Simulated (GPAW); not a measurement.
# Electron transmission: B chain with one O atom in line

The transmission of a B chain with one O atom in line, at zero bias (PBE in GPAW, DZP basis). The grey steps count the channels that the perfect lead has open at each energy, the most that could pass. The atoms stand where they were built, without relaxation. Both spins are treated alike.

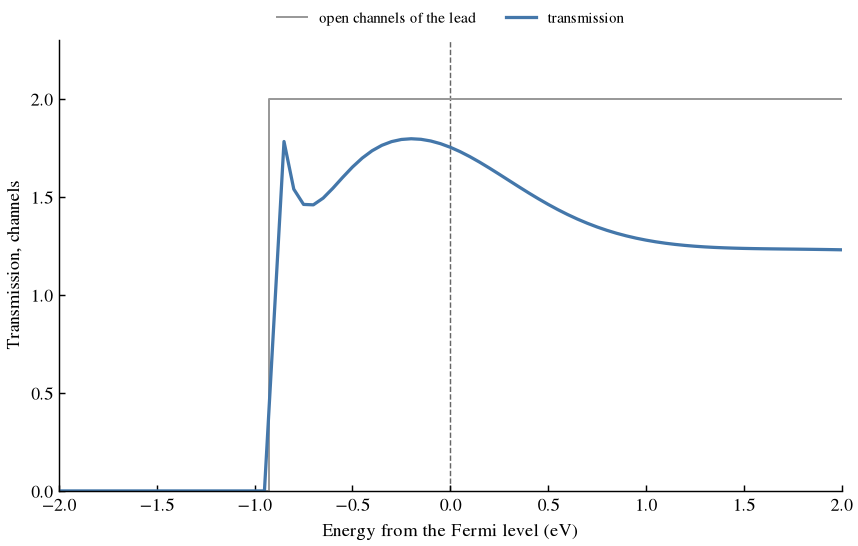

At the Fermi level the lead offers two channels for each spin, of which 1.75 get through. That makes a conductance of 1.75 G₀ (G₀ = 2e²/h). The leads are straight, evenly spaced chains, which a free chain of such atoms needn't be.

Values given without a source come from calculations.

Run time: 68 s on 1 thread of Arm Neoverse N1, shared host (GPAW, transmission, PBE, LCAO, B12O, 13 atoms, k-mesh 1×1×4, basis dzp, transverse mesh 1×1).
